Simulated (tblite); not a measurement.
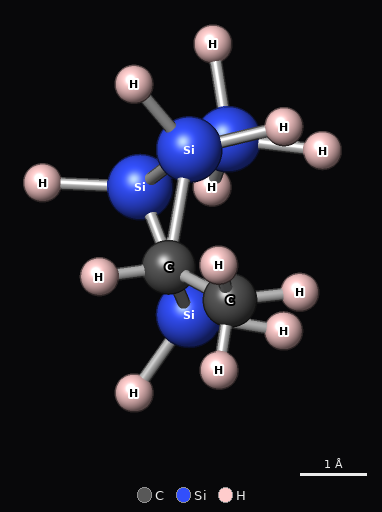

C2H12Si4, before the relaxation. A ball-and-stick model, seen from a free direction.

All numbers below come from GFN2-xTB geometry optimisation, gas phase (tblite).

```xyz
18

C    -2.7154    0.4902    0.0312
C    -1.5514   -0.4377   -0.1700
Si   -0.1898    0.1670   -1.3893
Si    1.3686   -0.9167   -0.1936
Si    3.1734    0.3474    0.1937
Si   -0.2904   -0.4915    1.2922
H    -2.4217    1.5177    0.2894
H    -3.3777    0.1328    0.8321
H    -3.3240    0.5452   -0.8794
H    -1.8749   -1.4579   -0.4159
H    -0.0444    1.6454   -1.3620
H    -0.4074   -0.3566   -2.7648
H     1.5469   -2.3656   -0.5242
H     3.9768   -0.1912    1.3149
H     4.0444    0.3924   -1.0135
H     2.7917    1.7467    0.5300
H    -0.5640   -1.5857    2.2573
H    -0.1495    0.8244    1.9605
```

Q: Predict the outcome.

A: The largest moves after the best rigid fit, 1.10 Å, are those of H11 and H18. By element the largest moves are H 1.10 Å, C 0.56 Å, Si 0.53 Å. Near-neighbour distances that change, for instance: Si3–Si4 2.243 → 2.354 Å, Si4–Si6 2.267 → 2.354 Å, Si4–Si5 2.237 → 2.314 Å, C1–C2 1.502 → 1.526 Å. Among the angles between lasting bonds that change: Si5–Si4–H13 119.3° → 107.1°, Si3–C2–Si6 91.5° → 103.1°, Si3–Si4–Si5 112.3° → 121.6°. Among other motions, torsion angles change about C2–Si3 by about 35°, C2–Si6 by about 35°, Si4–Si6 by about 25°. After 108 geometry steps the energy has fallen by 14.3 kcal/mol.

History of the run:

| step | E − E(0), kcal/mol |
| --- | --- |
| 0 | 0.00 |
| 1 | -3.49 |
| 2 | -5.13 |
| 3 | -6.03 |
| 4 | -7.80 |
| 5 | -8.79 |
| 6 | -9.63 |
| 7 | -10.19 |
| 8 | -10.72 |
| 9 | -11.19 |
| 10 | -11.55 |
| 15 | -12.50 |
| 20 | -12.94 |
| 25 | -13.24 |
| 31 | -13.49 |
| 36 | -13.71 |
| 41 | -13.89 |
| 46 | -13.95 |
| 51 | -13.99 |
| 56 | -14.01 |
| 62 | -14.01 |
| 67 | -14.03 |
| 72 | -14.06 |
| 77 | -14.13 |
| 82 | -14.20 |
| 87 | -14.23 |
| 93 | -14.25 |
| 98 | -14.28 |
| 103 | -14.29 |
| 108 | -14.30 |

The structure at the end:

```xyz
18

C    -2.3247    0.8783    0.1386
C    -1.5841   -0.4227   -0.1560
Si   -0.3475   -0.2719   -1.6426
Si    1.3932   -0.8055   -0.1504
Si    3.1300    0.6666    0.2638
Si   -0.4463   -0.9971    1.3062
H    -1.6229    1.6816    0.3598
H    -2.9873    0.7679    0.9968
H    -2.9291    1.1874   -0.7141
H    -2.3434   -1.1816   -0.3679
H    -0.4022    1.0760   -2.2248
H    -0.7253   -1.1717   -2.7406
H     2.0026   -2.1224   -0.4541
H     3.9696    0.2643    1.3955
H     4.0325    0.8276   -0.8797
H     2.6132    2.0008    0.5796
H    -0.8785   -2.2982    1.8349
H    -0.5586   -0.0732    2.4437
```

After the run, drawn alike:

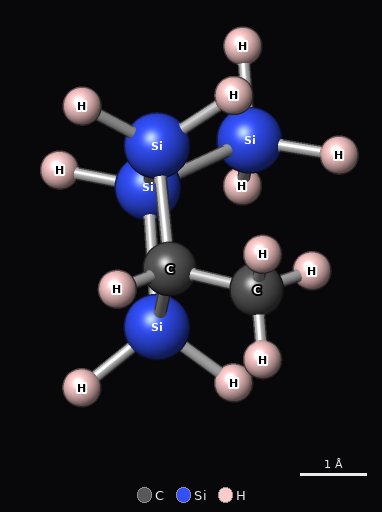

Run time: the GFN2-xTB geometry optimisation behind this (18 atoms in its input) needed 3.6 s on one thread of Intel Xeon at 2.5 GHz, with a peak memory of 0.18 GiB. The host was shared with other jobs, which can slow a run.
